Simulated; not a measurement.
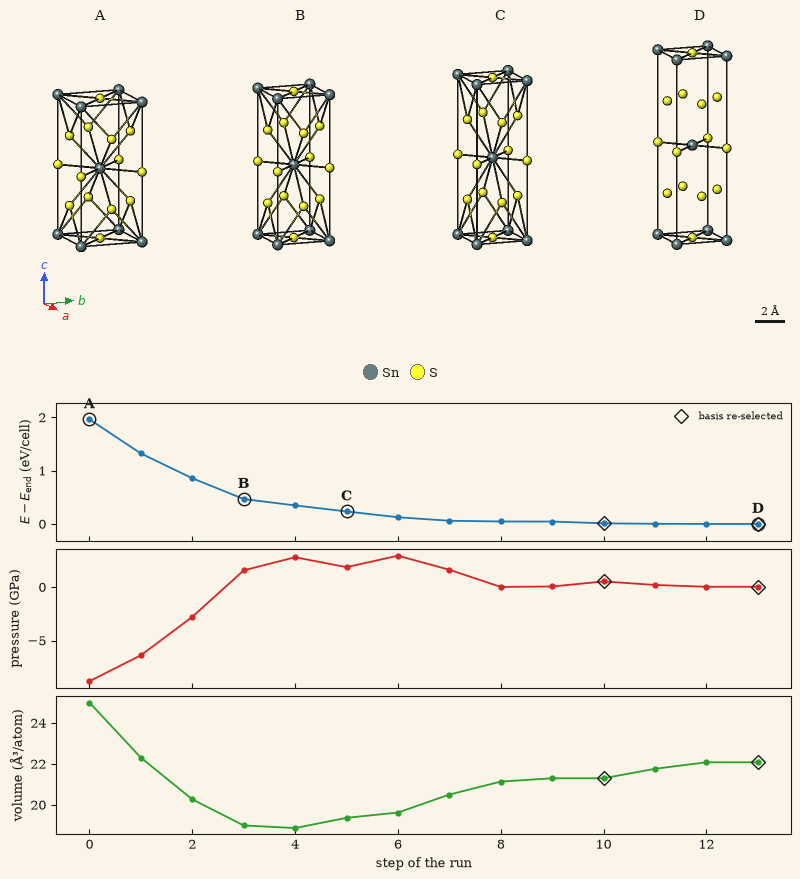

Frames of a relaxation of crystalline SnS3 (a generated structure, set up in I4/mmm) (coarse preliminary run), marked on the history of the run. Style: ball-and-stick. Shown: the conventional cell (2 times the calculation's cell), slightly off an axis. Lengths and directions refer to the drawn axes.

These are results of an electronic-structure code, DFT PBE, scalar-relativistic, plane waves, PAW, not measurements.

The input:
```yaml
crystal:
  lattice:
    - [-2.25180898, 2.25180898, 4.92963083]
    - [2.25180898, -2.25180898, 4.92963083]
    - [2.25180898, 2.25180898, -4.92963083]
  atoms:
    - { symbol: Sn, position: [0.0, 0.0, 0.0] }
    - { symbol: S, position: [0.75, 0.25, 0.5] }
    - { symbol: S, position: [0.25, 0.75, 0.5] }
    - { symbol: S, position: [0.5, 0.5, 0.0] }
basis:
  ecutwfc: 420
kpoints:
  mp_grid: { grid: [6, 6, 6] }
hamiltonian:
  xc: pbe
scf:
  occupations: { method: gaussian, width: 0.1 }
  lower_state_search: "off"
output:
  forces: true
  stress: true
  eigenvalues: true
relax:
  adjacent_minimum: "off"
  f_tol: 0.04
  max_steps: 70
  cell: { stress_tol: 0.4 }
```

Run as
```bash
dft run input.yaml --threads 1 --pin off --max-ram 2560MiB --backend cpu --events-out ev --progress --plain --runs-dir out
```

Question: What happens along the run?

Answer: No atom moves by more than 0.005 Å relative to the cell. The drawn cell changes as follows: a = b 4.504 → 3.684 Å (−18.2 %), c 9.859 → 13.012 Å (+32.0 %); the volume changes by −11.7 %. Some distances before and after: S2–S3 3.185 → 2.605 Å, Sn1–S4 3.185 → 2.605 Å, Sn1–S2 3.339 → 3.738 Å. The space group stays I4/mmm (No. 139). After 11 accepted moves (13 points after the start) the energy has fallen by 1.964 eV per cell of the calculation. All forces vanish by symmetry, so only the cell relaxes. Pressure: −8.80 GPa at the start and 0.03 GPa at the end. The SCF was repeated twice at an unchanged geometry on a basis and grid sized afresh for the cell, which shifted the energy by 33.0 meV per cell of the calculation at most. The run took 120 s on 1 thread of Intel(R) Xeon(R) Processor @ 2.50GHz (Skylake/Cascade Lake), with other jobs on the host, peak memory 0.46 GiB. Energy changes below include the shifts from bases selected anew. From step 0 to 3: volume −24.0 %, energy −1.496 eV per cell of the calculation. From step 3 to 5: volume +2.0 %, energy −0.234 eV per cell of the calculation. From step 5 to 13: volume +14.0 %, energy −0.234 eV per cell of the calculation.

```
step  E − E(0), meV/atom  pressure, GPa  volume, Å³/atom                      note
   0                0.00          -8.80           24.996                          
   1             -160.09          -6.37           22.305                          
   2             -276.44          -2.78           20.269                          
   3             -373.91           1.57           18.993                          
   4             -404.01           2.79           18.867                          
   5             -432.32           1.87           19.366                          
   6             -459.50           2.94           19.624                          
   7             -475.92           1.62           20.502                          
   8             -479.39           0.02           21.136                          
   9             -479.72           0.06           21.298                          
  10             -487.97           0.53           21.298  same geometry, new basis
  11             -490.31           0.20           21.761                          
  12             -490.83           0.03           22.078                          
  13             -490.94           0.03           22.078  same geometry, new basis
```
